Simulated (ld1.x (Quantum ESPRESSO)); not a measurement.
Be: pseudopotential generation

System: beryllium (Be, Z = 4), core [He], reference valence 2s2 2p0, valence charge 2.
Method: RRKJ potential, PBE, scalar-relativistic, made with ld1.x (Quantum ESPRESSO) 7.5.

Input:
```
 &input
   title='Be', zed=4., rel=1, dft='PBE', iswitch=3,
   config='[He] 2s2 2p0 3d-2',
   nld=3, rlderiv=4.55, eminld=-2.0, emaxld=5.0, deld=0.02
 /
 &inputp
   pseudotype=2, tm=.false., lloc=1,
   nlcc=.true., new_core_ps=.true.,
   file_pseudopw='Be.UPF', file_wfcaegen='ae.wfc', file_wfcncgen='nc.wfc', file_beta='beta', file_chi='chi'
 /
3
2S  1  0   2.00   0.00  1.80  1.80  0.0
3D  3  2  -2.00   6.12  3.30  3.30  0.0
2P  2  1   0.00   0.00  4.20  4.20  0.0
 &test
   configts(1)='2s2 2p0'
 /
```

Launched with:
```bash
ld1.x < Be.in > Be.out
```

The program's output:
```
     Program LD1 v.7.5
     --------------------------- All-electron run ----------------------------

     Be
     scalar relativistic calculation

     atomic number is  4.00
     dft =PBE   lsd =0 sic =0 latt =0  beta=0.20 tr2=1.0E-14
     Exchange-correlation= PBE
                           (   1   4   3   4   0   0   0)
     mesh =1041 r(mesh) = 100.85720 a.u. xmin = -7.00 dx = 0.01250
     1 Ry =  13.60569312 eV, c = 137.03599908

     n l     nl                  e(Ry)          e(Ha)          e(eV)
     1 0     1S 1( 2.00)        -7.8065        -3.9033      -106.2130
     2 0     2S 1( 2.00)        -0.4123        -0.2062        -5.6098
     2 1     2P 1( 0.00)        -0.1484        -0.0742        -2.0185

     final scf error:  5.8E-15 reached in  21 iterations

     Etot =     -29.265949 Ry,     -14.632974 Ha,    -398.183518 eV

     Ekin =      29.133169 Ry,      14.566584 Ha,     396.376955 eV
     Encl =     -67.300390 Ry,     -33.650195 Ha,    -915.668457 eV
     Eh   =      14.340977 Ry,       7.170488 Ha,     195.118930 eV
     Exc  =      -5.439704 Ry,      -2.719852 Ha,     -74.010946 eV

     normalization and overlap integrals

     s(1S/1S) =  1.000000  <r> =   0.4208  <r2> =    0.2416  r(max) =   0.2661
     s(2S/2S) =  1.000000  <r> =   2.6034  <r2> =    8.1460  r(max) =   2.0415
     s(2P/2P) =  1.000000  <r> =   3.2186  <r2> =   13.2412  r(max) =   2.2846

     ------------------------ End of All-electron run ------------------------

     --------------------- Generating NC pseudopotential ---------------------

      Generating local pot.: lloc=1, matching radius rcloc =   4.2000

      Computing core charge for nlcc:

       r > 0.96 : true rho core
      Core charge pseudized with two Bessel functions
      Integrated core pseudo-charge :   0.84

      Wfc   2S  rcut= 1.802  Estimated cut-off energy=       37.63 Ry
      This function has    0 nodes for 0 < r <    1.802

      Wfc   3D  rcut= 3.283  Estimated cut-off energy=       28.30 Ry
     l=   2 Node at 3.24204933
      This function has    1 nodes for 0 < r <    3.283

 %%%%%%%%%%%%%%%%%%%%%%%%%%%%%%%%%%%%%%%%%%%%%%%%%%%%%%%%%%%%%%%%%%%%%%%%%%%%%%
     Error in routine compute_phi (1):
     phi has nodes before r_c
 %%%%%%%%%%%%%%%%%%%%%%%%%%%%%%%%%%%%%%%%%%%%%%%%%%%%%%%%%%%%%%%%%%%%%%%%%%%%%%

     stopping ...
```

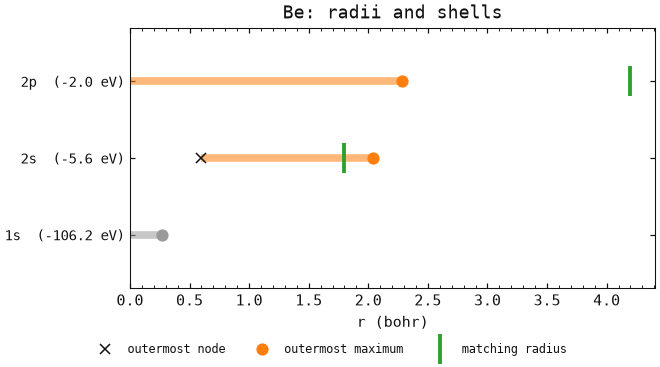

**Figure 1.** Outer shells of the all-electron reference atom: each bar runs from the outermost node (or the nucleus) to the outermost maximum of u(r); the tick is the radius chosen for the pseudo-wave. Shells without a tick have no pseudo-wave of their own. Levels, nodes and maxima are from ld1.x, scalar-relativistic.

- Radii against the shells: 2s: 1.80 bohr, between node and maximum; 2p: 4.20 bohr, outside the maximum.

What the run reported:

- outcome: ended with an error
- hardware: 1 CPU thread, shared host

Diagnosis:

The generator stopped with the message “compute_phi: phi has nodes before r_c”. In words: the RRKJ expansion in Bessel functions gave a pseudo-wave with a node inside its radius.

Run time: the run behind this lasted 0.04 s of wall time on one thread (processor not recorded).
